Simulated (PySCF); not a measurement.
# C4H12BN3Si2 (SMILES N[SiH2]N([SiH3])Bn1cccc1): what the fields show

```csv
atom,x (Å),y (Å),z (Å)
N,-2.8828,-1.0749,1.2088
Si,-2.8357,0.0835,-0.0615
N,-1.1360,0.4978,-0.2519
Si,-0.6798,2.1824,-0.1428
B,-0.2504,-0.5578,-0.5454
N,1.1728,-0.5205,-0.3216
C,2.0688,-1.3586,-0.9405
C,3.3273,-1.1006,-0.4914
C,3.2131,-0.0687,0.4720
C,1.8940,0.2608,0.5462
H,-3.7728,-1.4368,1.5101
H,-2.1898,-1.8065,1.2118
H,-3.3347,-0.3463,-1.3768
H,-3.5616,1.2472,0.4323
H,0.5722,2.3797,-0.8691
H,-0.5807,2.5774,1.2663
H,-1.7458,2.9434,-0.8002
H,-0.6703,-1.5581,-1.0033
H,1.7323,-2.0664,-1.6727
H,4.2319,-1.5870,-0.8006
H,4.0134,0.3642,1.0401
H,1.4043,0.9654,1.1885
```

Geometry: GFN2-xTB.

The calculation used PySCF 2.14.0, PBE0/pcSseg-1, SCF density, gas phase, non-relativistic.

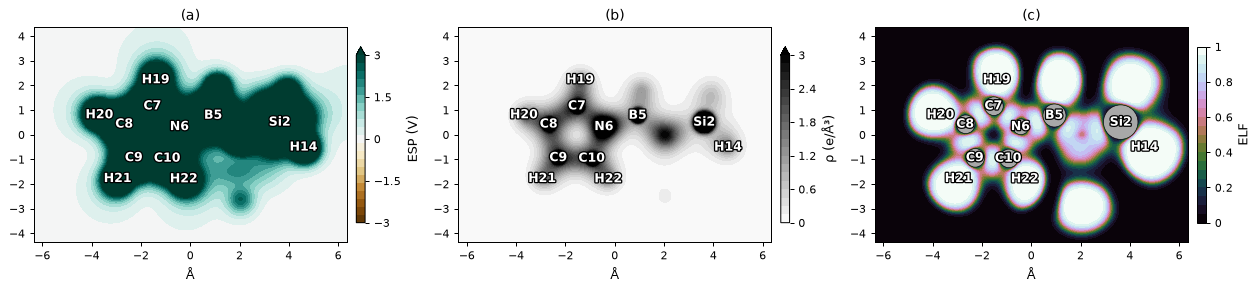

Figure 1. (a) molecular electrostatic potential; (b) total electron density; (c) electron localisation function on the plane of atoms B5, N6 and C7. Grey discs cover the atomic cores in the ELF map.

Describe what can be read from this map.

- Atoms in the plane: Si, B, N, C and H.
- C–C (1.36 Å): the density is about 2.2 e/Å³ at the midpoint; the ELF peaks at about 0.95 between the atoms (localised, covalent bonding).
- C–N (1.37 Å): ρ is about 2.2 e/Å³ halfway; the ELF peaks at about 0.90 between the atoms; a covalent bond.
- C–C (1.42 Å): ρ at the midpoint is about 2 e/Å³; the ELF peaks at about 0.95 between the atoms; localised, covalent bonding.
- C–H (1.07 Å): the density is about 2.1 e/Å³ at the midpoint; the ELF climbs to about 1 towards the hydrogen, as it does in any bond to H (a covalent bond by its length).
- The potential has no marked negative region in this plane.

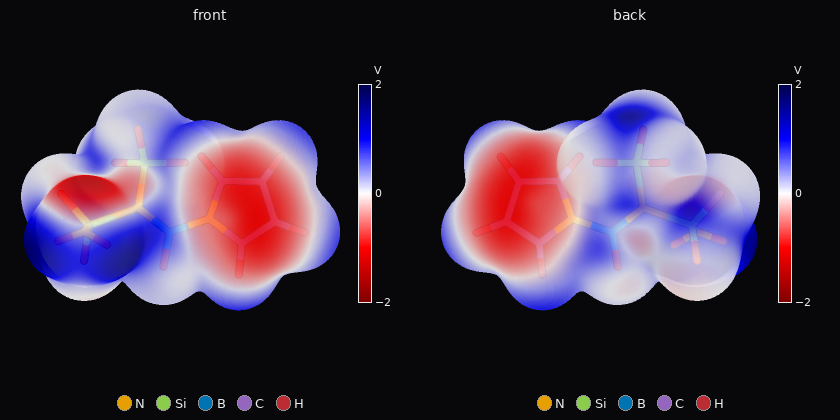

Figure 2. The molecular electrostatic potential painted on the density surface at 0.002 e/bohr³, seen from the front and from behind; the colour scale runs from red (negative) to blue (positive).

Describe the electrostatic potential map.

The most negative region (about −1.3 V, or −30 kcal/mol for a unit charge) lies over N1, the most positive (about +1.7 V, or +39 kcal/mol for a unit charge) over Si2 and H11. N1 is a likely acceptor of a hydrogen bond.

Cost: the PBE0/pcSseg-1 NMR shielding run behind this (22 atoms in its input) took 3.3 min on one thread of Intel Xeon at 2.5 GHz, with a peak memory of 1.1 GiB. The host was shared with other jobs, which can slow a run.
